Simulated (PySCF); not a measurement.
C₆H₁₂BNSi

Input

```
{"job": {"kind": "nmr", "xc": "PBE0", "basis": "pcSseg-1"}, "charge": 0, "multiplicity": 1}
B      1.386881     1.925493     0.850203
Si     1.787846     0.045671     0.272029
N      0.475602    -0.403425    -0.779505
C      0.015522    -1.748250    -0.995416
C     -1.130556    -1.940502     0.016663
C     -1.670533    -0.519616     0.257388
C     -0.710254     0.388657    -0.556695
C     -0.323697     1.612709     0.125966
C     -0.193148     2.730353     0.637068
H      2.091862     2.664135     0.246115
H      1.481807     1.968198     2.032481
H      2.983425    -0.206131    -0.551983
H      1.927276    -0.916085     1.394092
H      0.829886    -2.455424    -0.854955
H     -0.365675    -1.846837    -2.020708
H     -1.897079    -2.612488    -0.365596
H     -0.734262    -2.359008     0.940882
H     -2.699080    -0.405904    -0.081879
H     -1.626799    -0.255081     1.313947
H     -1.179438     0.647532    -1.521766
H     -0.458505     3.702944     0.950605
```

Run with:

```sh
OMP_NUM_THREADS=1 python probes_run.py task.json out
```

Geometry: GFN2-xTB.

Theory: PySCF, PBE0/pcSseg-1, SCF density, gas phase, non-relativistic.

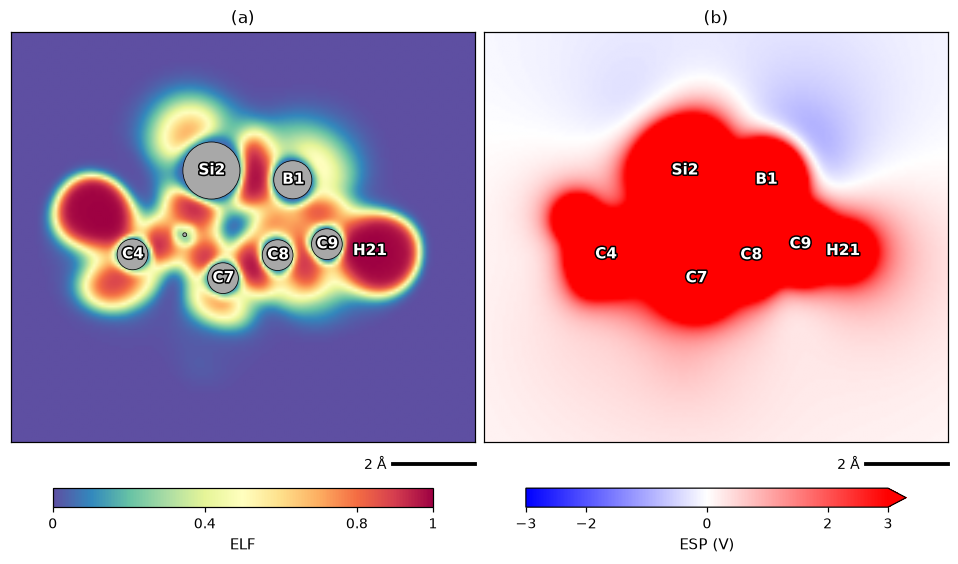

Figure 1. (a) electron localisation function; (b) electrostatic potential on the plane of atoms C8, C9 and H21. Grey discs cover the atomic cores in the ELF map.

> Interpret the plot.

The plane passes through B, Si, C and H nuclei.
C–C (1.24 Å): the ELF peaks at about 0.85 between the atoms: a multiple bond.
C–B (1.79 Å): the ELF peaks at about 0.80 between the atoms; a shared electron pair.
Si–B (2.01 Å): the ELF peaks at about 0.95 between the atoms: localised, covalent bonding.
C–H (1.06 Å): the ELF climbs to about 1 towards the hydrogen, as it does in any bond to H; a covalent bond by its length.
In this plane, outside the dense part of the molecule, the potential is most negative (−0.9 V) near H11, which lies off the plane.

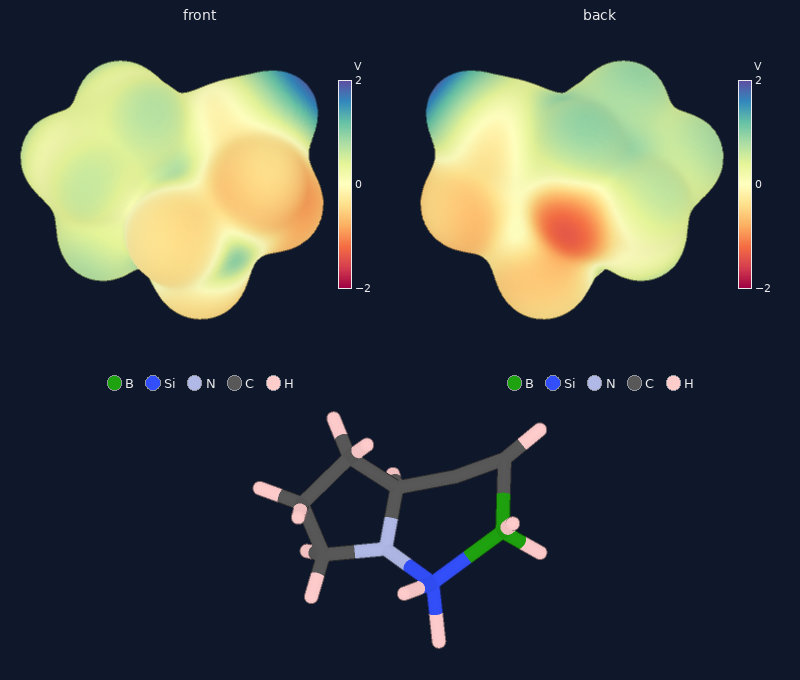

Figure 2. The electrostatic potential painted on the density surface at 0.002 e/bohr³, seen from the front and from behind; the colour scale runs from red (negative) to blue (positive). The bare structure is drawn below in the same view.

> Describe the electrostatic potential map.

The most negative region (about −1.3 V) lies over N3, the most positive (about +1.8 V) over H21. N3 is a likely acceptor of a hydrogen bond.

The PBE0/pcSseg-1 NMR shielding run behind this (21 atoms in its input) needed 1.8 min (wall time) on one thread of Arm Neoverse N1, with a peak memory of 1 GiB. The host was shared with other jobs, which can slow a run.
